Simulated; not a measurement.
# The 1T-HfS2 monolayer between two gates

How does the 1T-HfS2 monolayer take up charge from its gate?

Method: plane-wave DFT, PBE-D3(BJ), built-in PAW.

### Step 1. Starting point

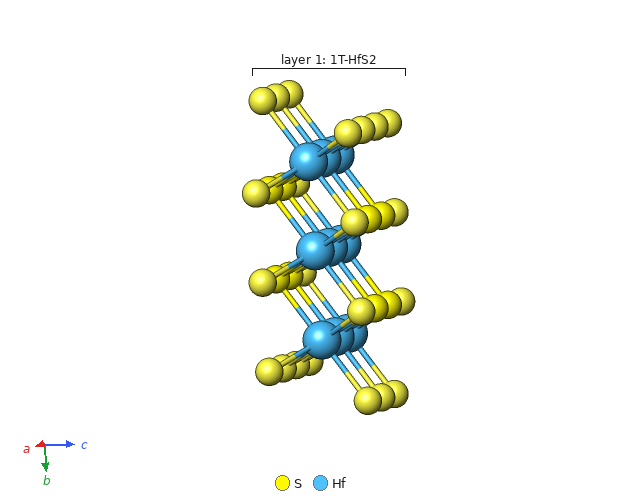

The cell as given, from the side, with the c axis across the page (sulfur yellow, hafnium blue). 2×2×1 cells are drawn. Some periodic images of atoms are drawn too.

The cell holds 3 atoms: 2 S and 1 Hf. Its edges and angles: a = 3.640 Å, b = 3.640 Å, c = 37.412 Å, α = 90.0°, β = 90.0°, γ = 120.0°. Vacuum lies along c.

### Step 2. Relaxing the slab

The starting cell is a guess, so the in-plane lattice and the atoms are relaxed first, with the slab cut off from its images along the normal.

Contents of input.yaml:

```yaml
crystal:
  lattice:
    - [3.64, 0.0, 0.0]
    - [-1.82, 3.1523324698, 0.0]
    - [0.0, 0.0, 37.4121591923]
  atoms:
    - { symbol: S, position: [0.6666666667, 0.3333333333, 0.4570706521] }
    - { symbol: Hf, position: [0.0, 0.0, 0.5] }
    - { symbol: S, position: [0.3333333333, 0.6666666667, 0.5429293479] }
  periodic: [true, true, false]
kpoints:
  mp_grid: { grid: [12, 12, 1] }
hamiltonian:
  xc: pbe
  dispersion: d3bj
scf:
  occupations: { method: fermi_dirac, width: 0.05 }
  convergence: { dr2_threshold: 1.0e-09 }
relax:
  f_tol: 0.004
  max_steps: 90
  cell: {}
output:
  write_potential: true
  write_density: true
  volumetric_format: npy
```

The run is started by

```
$ dft run input.yaml --threads 4 --pin off --max-ram 6144MiB --backend cpu --events-out ev --progress --plain --runs-dir out
```

Numbers of over 12 decimals in the logs are rounded to 6 here.

What it wrote:

```text
Warning: relax.cell: scf.convergence.dr2_threshold = 1e-9 eV is looser than the 1.71859545474e-10 eV advised for a relaxation that steers and ends on the stress (1e-10 eV for each atom of the cell: 3, times the square of relax.cell.stress_2d_tol = 0.05 N/m over 13.2 Å (the atoms' height at the walk's start and 5 Å past either face), 3.784e-2 GPa, over a crystal's default 0.05). What an SCF threshold leaves in a stress goes as its square root, and in the free energy as the threshold itself, and one threshold admits the most on a small cell: [figures from the program's tests cut] Set scf.convergence.dr2_threshold to 1.71859545474e-10 eV or tighter. [rest of the remark cut]
Engine: dft, aarch64-unknown-linux-gnu
Pseudopotentials: kind: paw
Pseudopotential: S, paw, valence charge 6, recommended cutoff 420 eV (normal), S.paw
Pseudopotential: Hf, paw, valence charge 26, recommended cutoff 420 eV (normal), Hf.paw
Functional definition: PBE
  parameter kappa = 0.804
  parameter beta = 0.066725
  exchange = pbe_x(kappa = kappa, mu = beta*pi^2/3)
  correlation = pbe_c(beta = beta)
Crystal: 3 atoms, lattice volume = 429.285 Å³
Basis set: ecut = 420 eV, 8285 PW (Γ), exchange–correlation on 50×50×512 points (8 copies of the dense FFT grid, shifted against one another)
Bands: 23, of which v1, the nominal top of the filled ones, is band 19 counted from 1 (18 counted from 0)
Symmetry: 12 space group operations
Space group: P-3m1 (ITA 164), of the structure as read, at distance tolerance 7.5e-5 Å
k-points: 19 of 144
Non-local potential: S, projectors of the file, l = 0: 2, l = 1: 2, l = 2: 2
Non-local potential: Hf, projectors of the file, l = 0: 3, l = 1: 2, l = 2: 2, l = 3: 3
PAW form: soft (Blöchl's): semilocal exchange-correlation on the pseudo side does not see the compensation charge
PAW one-centre angular grid: S, 110 points (default); XC on 64 Gauss nodes
PAW one-centre angular grid: Hf, 590 points (default); XC on 64 Gauss nodes
Initial density: superposition of atomic densities (neutral atoms: chi_scale 0, normalization atom), corrected by the library's trained network
Initial wavefunctions: pseudopotential atomic-orbital guess
Functional: x = pbe(κ = 0.804, μ = 0.219515), c = pbe(β = 0.066725)
SCF iter   1: F=—  HF=-17530.590210 eV  |F-HF|=—  |Δ(HF+E_count)|=         —  Δρ=6.09e-4  dr2=3.20e-3  ethr=1.77e-3  ⟨swp⟩=12.8  Hψ=3061  notcnv=0
preconditioner: auto → Resta (q_TF=auto, 1.821 Å⁻¹)  ε∞=1.7  [insulator: Δε(μ)=0.826 eV  Ē_g=11.504 eV  σ=0.050 eV  W_gap=1.00  n_scr=20 (ndim 8)  ℏωp=9.8 eV  f_vac=0.816  D(μ)=0.00/eV (n_scr^D=0)  ε∞_Penn≈1.7  vacuum switching on, ρ_ref=9.6e-3 e/Å³]
SCF iter   2: F=—  HF=-17530.592027 eV  |F-HF|=—  |Δ(HF+E_count)|=   1.82e-3  Δρ=4.07e-4  dr2=9.61e-4  ethr=8.43e-6  ⟨swp⟩=3.6  Hψ=1393  notcnv=0
SCF iter   3: F=—  HF=-17530.592332 eV  |F-HF|=—  |Δ(HF+E_count)|=   3.05e-4  Δρ=2.01e-4  dr2=3.98e-4  ethr=2.53e-6  ⟨swp⟩=3.5  Hψ=834  notcnv=0
SCF iter   4: F=—  HF=-17530.592561 eV  |F-HF|=—  |Δ(HF+E_count)|=   2.29e-4  Δρ=6.67e-5  dr2=1.58e-5  ethr=1.05e-6  ⟨swp⟩=2.9  Hψ=711  notcnv=0
SCF iter   5: F=—  HF=-17530.592755 eV  |F-HF|=—  |Δ(HF+E_count)|=   1.94e-4  Δρ=1.44e-5  dr2=8.40e-7  ethr=4.16e-8  ⟨swp⟩=3.5  Hψ=1024  notcnv=0
SCF iter   6: F=—  HF=-17530.592846 eV  |F-HF|=—  |Δ(HF+E_count)|=   9.14e-5  Δρ=3.83e-6  dr2=5.41e-8  ethr=2.21e-9  ⟨swp⟩=3.2  Hψ=925  notcnv=0
SCF iter   7: F=—  HF=-17530.592846 eV  |F-HF|=—  |Δ(HF+E_count)|=   1.22e-7  Δρ=8.88e-7  dr2=2.87e-9  ethr=1.42e-10  ⟨swp⟩=3.0  Hψ=1045  notcnv=0
SCF iter   8: F=—  HF=-17530.592846 eV  |F-HF|=—  |Δ(HF+E_count)|=   1.80e-8  Δρ=5.62e-7  dr2=1.10e-9  ethr=2.63e-12  ⟨swp⟩=12.1  Hψ=3883  notcnv=0
SCF iter   9: F=-17530.592846 eV  HF=-17530.592846 eV  |F-HF|=2.18e-10  |Δ(HF+E_count)|=   6.37e-9  Δρ=9.76e-8  dr2=3.36e-11  ethr=2.63e-12  ⟨swp⟩=9.8  Hψ=2929  notcnv=0
SCF 1 converged in 9 iterations: F = -17530.592846 eV  dr2 = 3.36e-11
  greatest PAW one-centre occupation: 0.999 electrons in one spin orbital (limit 2), on the Hf atom at site 1 (counted from 0), in its partial waves of l = 0
relax step   1: F+E_penalty+E_count = -17530.59284614 eV  Δ(F+E_penalty+E_count) = +0.000e0 eV  max|allowed force component| = 1.748e0 eV/Å  Δτ_max = 0.0000 Å  P = -3.972 N/m  Ω = 429.285 Å³  fix = [c, alpha, beta]  reactions: c +0.000 N/m  (9 SCF iters, accepted)
Crystal: 3 atoms, lattice volume = 426.269 Å³
Basis set: ecut = 420 eV, 8201 PW (Γ), exchange–correlation on 50×50×512 points (8 copies of the dense FFT grid, shifted against one another)
Initial density: handed on by an earlier stage of this run
Initial wavefunctions: those handed on with the density
iter 1 solved again at ethr=7.19e-4 eV; its pass at ethr=3.10e-3 eV (dr2=2.73e-1 eV) is discarded
SCF iter   1: F=—  HF=-17530.940031 eV  |F-HF|=—  |Δ(HF+E_count)|=         —  Δρ=4.58e-3  dr2=3.33e-1  ethr=7.19e-4  ⟨swp⟩=2.0  Hψ=3779  notcnv=0
eigensolver tolerance schedule calibrated: the retry pair's looser diagonalisation under-reported the residual by θ = 0.18 (0.29/decade); ethr = c·dr2/N_el runs at the constant in force after the calibration composes with the one it found (an armed cap, an earlier calibration), c = 1.2e-2
preconditioner: auto → Resta (q_TF=auto, 1.824 Å⁻¹)  ε∞=1.7  [insulator: Δε(μ)=1.233 eV  Ē_g=11.744 eV  σ=0.050 eV  W_gap=1.00  n_scr=20 (ndim 8)  ℏωp=9.9 eV  f_vac=0.827  D(μ)=0.00/eV (n_scr^D=0)  ε∞_Penn≈1.7  vacuum switching on, ρ_ref=1.0e-2 e/Å³]
SCF iter   2: F=—  HF=-17530.883731 eV  |F-HF|=—  |Δ(HF+E_count)|=   5.63e-2  Δρ=2.63e-3  dr2=8.11e-2  ethr=1.08e-4  ⟨swp⟩=5.3  Hψ=1440  notcnv=0
SCF iter   3: F=—  HF=-17530.865192 eV  |F-HF|=—  |Δ(HF+E_count)|=   1.85e-2  Δρ=9.43e-4  dr2=3.85e-3  ethr=2.62e-5  ⟨swp⟩=3.6  Hψ=1165  notcnv=0
SCF iter   4: F=—  HF=-17530.864422 eV  |F-HF|=—  |Δ(HF+E_count)|=   7.70e-4  Δρ=2.93e-4  dr2=2.98e-4  ethr=1.25e-6  ⟨swp⟩=3.8  Hψ=1172  notcnv=0
SCF iter   5: F=—  HF=-17530.864360 eV  |F-HF|=—  |Δ(HF+E_count)|=   6.21e-5  Δρ=9.56e-5  dr2=2.87e-5  ethr=9.65e-8  ⟨swp⟩=3.3  Hψ=1037  notcnv=0
SCF iter   6: F=—  HF=-17530.864443 eV  |F-HF|=—  |Δ(HF+E_count)|=   8.25e-5  Δρ=2.31e-5  dr2=1.80e-6  ethr=9.29e-9  ⟨swp⟩=3.3  Hψ=1078  notcnv=0
SCF iter   7: F=—  HF=-17530.864443 eV  |F-HF|=—  |Δ(HF+E_count)|=   7.75e-7  Δρ=3.06e-6  dr2=2.89e-8  ethr=5.83e-10  ⟨swp⟩=3.2  Hψ=996  notcnv=0
SCF iter   8: F=—  HF=-17530.864443 eV  |F-HF|=—  |Δ(HF+E_count)|=   4.11e-8  Δρ=7.78e-7  dr2=2.44e-9  ethr=9.35e-12  ⟨swp⟩=3.5  Hψ=1181  notcnv=0
SCF iter   9: F=-17530.864443 eV  HF=-17530.864443 eV  |F-HF|=1.64e-10  |Δ(HF+E_count)|=  9.20e-10  Δρ=8.83e-8  dr2=2.28e-11  ethr=1.00e-12  ⟨swp⟩=11.5  Hψ=3622  notcnv=0
SCF 2 converged in 9 iterations: F = -17530.864443 eV  dr2 = 2.28e-11
relax step   2: F+E_penalty+E_count = -17530.86444347 eV  Δ(F+E_penalty+E_count) = -2.716e-1 eV  max|allowed force component| = 4.929e-1 eV/Å  Δτ_max = 0.1950 Å  P = +0.926 N/m  Ω = 426.269 Å³  energy of the carried Pulay correction = +5.897e-5 eV  fix = [c, alpha, beta]  reactions: c +0.000 N/m  (9 SCF iters, accepted)
Crystal: 3 atoms, lattice volume = 426.021 Å³
Basis set: ecut = 420 eV, 8189 PW (Γ), exchange–correlation on 50×50×512 points (8 copies of the dense FFT grid, shifted against one another)
iter 1 solved again at ethr=4.50e-5 eV; its pass at ethr=3.10e-3 eV (dr2=1.71e-2 eV) is discarded
SCF iter   1: F=—  HF=-17530.887863 eV  |F-HF|=—  |Δ(HF+E_count)|=         —  Δρ=1.05e-3  dr2=1.74e-2  ethr=4.50e-5  ⟨swp⟩=2.6  Hψ=3082  notcnv=0
preconditioner: auto → Resta (q_TF=auto, 1.824 Å⁻¹)  ε∞=1.7  [insulator: Δε(μ)=1.263 eV  Ē_g=11.694 eV  σ=0.050 eV  W_gap=1.00  n_scr=20 (ndim 8)  ℏωp=9.9 eV  f_vac=0.822  D(μ)=0.00/eV (n_scr^D=0)  ε∞_Penn≈1.7  vacuum switching on, ρ_ref=9.9e-3 e/Å³]
SCF iter   2: F=—  HF=-17530.885150 eV  |F-HF|=—  |Δ(HF+E_count)|=   2.71e-3  Δρ=6.39e-4  dr2=5.27e-3  ethr=4.50e-5  ⟨swp⟩=3.0  Hψ=786  notcnv=0
SCF iter   3: F=—  HF=-17530.883992 eV  |F-HF|=—  |Δ(HF+E_count)|=   1.16e-3  Δρ=2.27e-4  dr2=2.41e-4  ethr=1.39e-5  ⟨swp⟩=3.1  Hψ=842  notcnv=0
SCF iter   4: F=—  HF=-17530.883940 eV  |F-HF|=—  |Δ(HF+E_count)|=   5.23e-5  Δρ=7.23e-5  dr2=2.06e-5  ethr=6.34e-7  ⟨swp⟩=3.3  Hψ=997  notcnv=0
SCF iter   5: F=—  HF=-17530.884040 eV  |F-HF|=—  |Δ(HF+E_count)|=   1.01e-4  Δρ=2.67e-5  dr2=2.06e-6  ethr=5.43e-8  ⟨swp⟩=2.8  Hψ=992  notcnv=0
SCF iter   6: F=—  HF=-17530.884130 eV  |F-HF|=—  |Δ(HF+E_count)|=   8.92e-5  Δρ=4.84e-6  dr2=8.18e-8  ethr=5.41e-9  ⟨swp⟩=3.4  Hψ=1086  notcnv=0
SCF iter   7: F=—  HF=-17530.884130 eV  |F-HF|=—  |Δ(HF+E_count)|=   2.14e-8  Δρ=1.06e-6  dr2=4.45e-9  ethr=2.15e-10  ⟨swp⟩=2.9  Hψ=936  notcnv=0
SCF iter   8: F=-17530.884130 eV  HF=-17530.884130 eV  |F-HF|=6.44e-10  |Δ(HF+E_count)|=   3.89e-9  Δρ=3.22e-7  dr2=5.02e-10  ethr=2.63e-12  ⟨swp⟩=12.5  Hψ=3886  notcnv=0
SCF 3 converged in 8 iterations: F = -17530.884130 eV  dr2 = 5.02e-10
relax step   3: F+E_penalty+E_count = -17530.88412969 eV  Δ(F+E_penalty+E_count) = -1.969e-2 eV  max|allowed force component| = 4.315e-2 eV/Å  Δτ_max = 0.0444 Å  P = -0.324 N/m  Ω = 426.021 Å³  energy of the carried Pulay correction = +6.384e-5 eV  fix = [c, alpha, beta]  reactions: c -0.000 N/m  (8 SCF iters, accepted)
[...]
relax step   4: F+E_penalty+E_count = -17530.88464467 eV  Δ(F+E_penalty+E_count) = -5.150e-4 eV  max|allowed force component| = 2.378e-3 eV/Å  Δτ_max = 0.0008 Å  P = -0.080 N/m  Ω = 424.687 Å³  energy of the carried Pulay correction = +9.006e-5 eV  fix = [c, alpha, beta]  reactions: c -0.000 N/m  (8 SCF iters, accepted)
[...]
relax step   5: F+E_penalty+E_count = -17530.88469780 eV  Δ(F+E_penalty+E_count) = -5.312e-5 eV  max|allowed force component| = 9.857e-4 eV/Å  Δτ_max = 0.0009 Å  P = -0.000 N/m  Ω = 424.058 Å³  energy of the carried Pulay correction = +1.025e-4 eV  fix = [c, alpha, beta]  reactions: c -0.000 N/m  (6 SCF iters, accepted)
Initial wavefunctions: pseudopotential atomic-orbital guess (no wavefunctions were taken with the density)
iter 1 solved again at ethr=5.12e-8 eV; its pass at ethr=3.10e-3 eV (dr2=1.95e-5 eV) is discarded
SCF iter   1: F=—  HF=-17530.884392 eV  |F-HF|=—  |Δ(HF+E_count)|=         —  Δρ=4.38e-6  dr2=1.38e-8  ethr=5.12e-8  ⟨swp⟩=6.7  Hψ=5639  notcnv=0
SCF iter   2: F=—  HF=-17530.884587 eV  |F-HF|=—  |Δ(HF+E_count)|=   1.95e-4  Δρ=2.87e-6  dr2=1.46e-8  ethr=3.64e-11  ⟨swp⟩=5.1  Hψ=1594  notcnv=0
SCF iter   3: F=—  HF=-17530.884587 eV  |F-HF|=—  |Δ(HF+E_count)|=   1.84e-9  Δρ=1.43e-6  dr2=2.21e-9  ethr=3.64e-11  ⟨swp⟩=2.2  Hψ=791  notcnv=0
SCF iter   4: F=—  HF=-17530.884587 eV  |F-HF|=—  |Δ(HF+E_count)|=   2.57e-9  Δρ=5.75e-7  dr2=1.89e-9  ethr=2.63e-12  ⟨swp⟩=18.3  Hψ=4299  notcnv=0
SCF iter   5: F=-17530.884587 eV  HF=-17530.884587 eV  |F-HF|=5.82e-10  |Δ(HF+E_count)|=  1.75e-10  Δρ=1.77e-7  dr2=3.31e-11  ethr=2.63e-12  ⟨swp⟩=7.7  Hψ=3039  notcnv=0
SCF 6 converged in 5 iterations: F = -17530.884587 eV  dr2 = 3.31e-11
relax step   6: F+E_penalty+E_count = -17530.88458685 eV  Δ(F+E_penalty+E_count) = +1.109e-4 eV  max|allowed force component| = 1.043e-3 eV/Å  Δτ_max = 0.0000 Å  P = +0.001 N/m  Ω = 424.058 Å³  fix = [c, alpha, beta]  reactions: c +0.000 N/m  stress off target by 1.27e-3 N/m on what of the cell is left free  SCF on the basis re-selected at this cell (its energy is not comparable with the rows above)  (5 SCF iters)
basis re-selected at this cell: Δ(F+E_penalty+E_count) = +1.109e-4 eV, ΔP = +0.001 N/m vs the last step (what re-selecting the basis moved, of the pressure what is left beyond the Pulay correction that the steps carried, after the strain that the cell walked since its last selection, with what the two solves' SCF thresholds leave and, on support functions, any second-order correction that the steps lacked; it is no m [...]
WARN: The output density's exchange-correlation potential varies sharply where the density is thin. Do not read a vacuum level from v_tot or v_xc, or from such a field of the output density. On a cell that repeats whose density bears no net charge and no dipole along the vacuum's axis use v_es (v_loc + v_h of the components); under efield.dipole_correction with no amplitude use v_es + v_field, which holds any externa [...]
SCF converged after 5 iterations
Free energy (F): -17530.884587 eV
Harris-Foulkes:  -17530.884587 eV  (|F-HF|=5.82e-10)
Internal energy: -17530.884586 eV  (E = F + TS)
E sigma→0 (E₀):  -17530.884587 eV
Entropy (-TS):   -0.000000 eV (-0.000 meV/atom)
Fermi energy:    -5.755709 eV
--- Per-component energies (eV) ---
  E_band       = -789.522803
  E_kinetic    = 634.100727
  E_local      = -101476.015873  (includes V_loc(G=0)·N_el)
  E_nonlocal   = -1186.862199
  E_hartree    = 50132.330028
  E_xc         = -493.947969
  E_vxc        = -440.554865  (∫ρ·V_xc dr)
  E_paw        = -8127.416212  (= ΣΔE_a)
  E_vpaw       = 1415.148939  (= ΣTr[D̂ρ^β])
  E_aug_tail   = 0.000002  (compensation charges beyond the density's cutoff)
  E_ewald      = 42987.612202
  E_disp       = -0.685292  (pairwise vdW)
  E_smearing   = -0.000000  (= −TS)
  E_closure    = -0.000000  (closes the sum)
  Σ components = -17530.884587   (vs F -17530.884587, Δ=0.00e0)
--- Forces (eV/Å), atoms counted from 1 ---
  atom   1  S     -0.00000000     0.00000000    -0.00104324
  atom   2  Hf     0.00000000     0.00000000     0.00000000
  atom   3  S      0.00000000    -0.00000000     0.00104324
  max |Σ_I F_I| component: 9.25e-18 eV/Å
--- 2D stress c σ (N/m, compression-positive) ---
        0.001270       0.000000      -0.000000
        0.000000       0.001270      -0.000000
       -0.000000      -0.000000       0.000000
  P = ½ c Tr σ = 0.0013 N/m
--- Band table (eV; the first three rows and the last of 19) ---
  k-point 0: bands = [... 15 lower, -8.9555, -7.2646, -6.3363, -6.3363, -4.2792, -4.2792, -3.5751, -1.0284]
  k-point 1: bands = [... 15 lower, -8.9131, -7.0920, -6.8523, -6.5393, -4.2556, -4.0247, -3.4172, -1.1009]
  k-point 2: bands = [... 15 lower, -8.8102, -7.8613, -6.9239, -6.8613, -4.4230, -3.5027, -3.0509, -1.4551]
  k-point 18: bands = [... 15 lower, -9.8013, -8.2388, -8.2388, -8.1573, -3.5145, -2.7231, -2.7231, -0.3979]
  the weakly bound empty levels are not read free of the cell's end (no_gap_told)
--- Relaxed structure (5 steps of the walk, 5 accepted, 1 SCFs on fresh bases) ---
  F+E_penalty+E_count = -17530.88458685 eV   max|allowed force component| = 1.043e-3 eV/Å   (the final SCF, on the basis selected at the relaxed cell)
  cell:  # Å, volume = 424.0583 Å³
    - [3.617771, 0.0, 0]
    - [-1.808886, 3.133082, 0]
    - [0, 0, 37.4121591923]
  atoms:
    - { symbol: S, position: [0.666667, 0.333333, 0.461094] }
    - { symbol: Hf, position: [0, 0, 0.500000] }
    - { symbol: S, position: [0.333333, 0.666667, 0.538906] }
```

The job ended after 16 s (4 threads of Arm Neoverse V2, shared host; peak memory 0.78 GiB).

Relaxation path:

| step | energy less that of the first step (eV) | largest force component (eV/Å) | volume (Å³) |
| --- | --- | --- | --- |
| 1 | 0.0000 | 1.7485 | 429.29 |
| 2 | -0.2716 | 0.4929 | 426.27 |
| 3 | -0.2913 | 0.0432 | 426.02 |
| 4 | -0.2918 | 0.0024 | 424.69 |
| 5 | -0.2919 | 0.0010 | 424.06 |
| 6* | -0.2917 | 0.0010 | 424.06 |

Relaxation steps marked * repeat the geometry before them on a plane-wave basis chosen anew for their cell, so energy and pressure can jump there.

The run keeps the 12 symmetry operations that it works with, so distortions that break them were not tested.

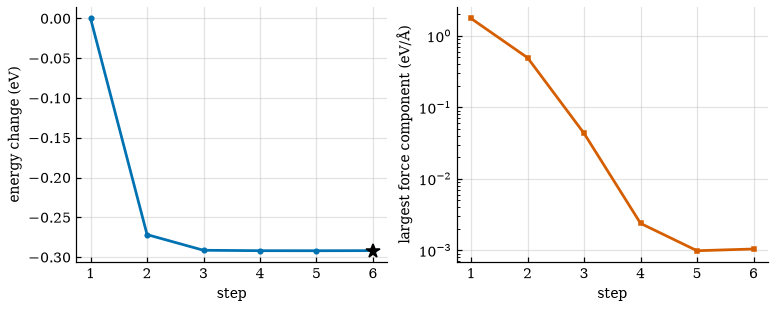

Energy and largest force along the relaxation. Stars mark steps on a basis chosen anew.

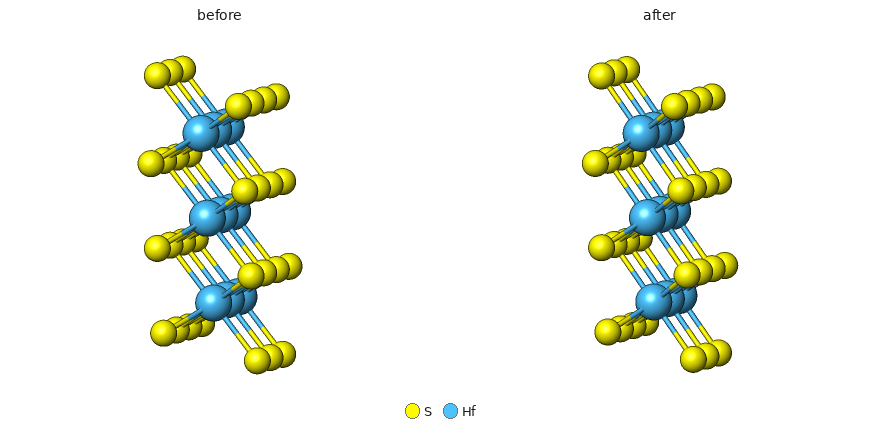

The structure before and after the relaxation, drawn at the same scale.

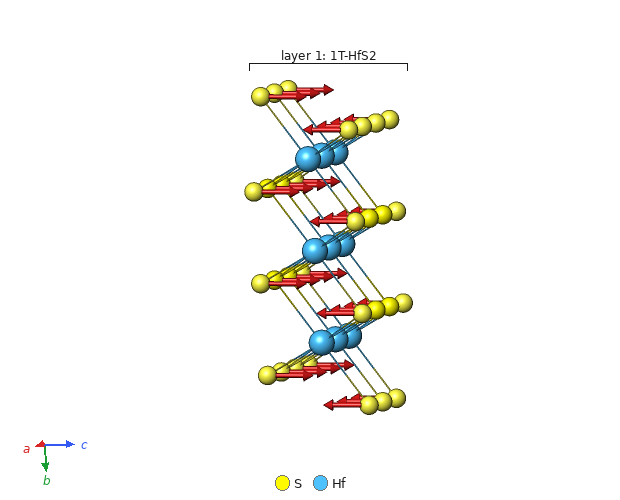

Displacements in the relaxation, exaggerated, measured against the changing cell; the longest in the cell stands for 0.15 Å. 2×2×1 cells are drawn. Some periodic images of atoms are drawn too.

| cell as run | before | after | change |
| --- | --- | --- | --- |
| a (Å) | 3.640 | 3.618 | -0.6 % |
| b (Å) | 3.640 | 3.618 | -0.6 % |

The atoms that moved most (Å, along periodic axes as changes of fractional coordinates times the final cell, across vacuum about the mean position):

| atom | dx | dy | dz | length |
| --- | --- | --- | --- | --- |
| S3 | 0.000 | 0.000 | -0.151 | 0.151 |
| S1 | 0.000 | 0.000 | 0.151 | 0.151 |

The relaxed structure:

```cif
data_structure
_symmetry_space_group_name_H-M 'P 1'
_symmetry_Int_Tables_number 1
_cell_length_a 3.6178
_cell_length_b 3.6178
_cell_length_c 37.4122
_cell_angle_alpha 90.000
_cell_angle_beta 90.000
_cell_angle_gamma 120.000
_cell_volume 424.06
loop_
_atom_site_label
_atom_site_type_symbol
_atom_site_fract_x
_atom_site_fract_y
_atom_site_fract_z
_atom_site_occupancy
S1 S 0.66667 0.33333 0.46109 1
Hf2 Hf 0.00000 0.00000 0.50000 1
S3 S 0.33333 0.66667 0.53891 1
```

The lattice constant a goes from 3.640 to 3.618 Å.

(Part 1 of 3 ends here.)

[Logs are printed without paths, hosts, clocks, repeated set-up lines and the standing remarks that a program may print on its own settings, such as how far it seeks lower states.]

[Hosts, paths, dates, database ids (printed as entryN), source tags and the programs' standing remarks are cut or masked in the printed files.]

[Maps of the electrostatic potential energy from the program leave out the sawtooth potential of an applied field or a dipole correction, so their vacuum need not be flat; planar profiles and work functions include it.]
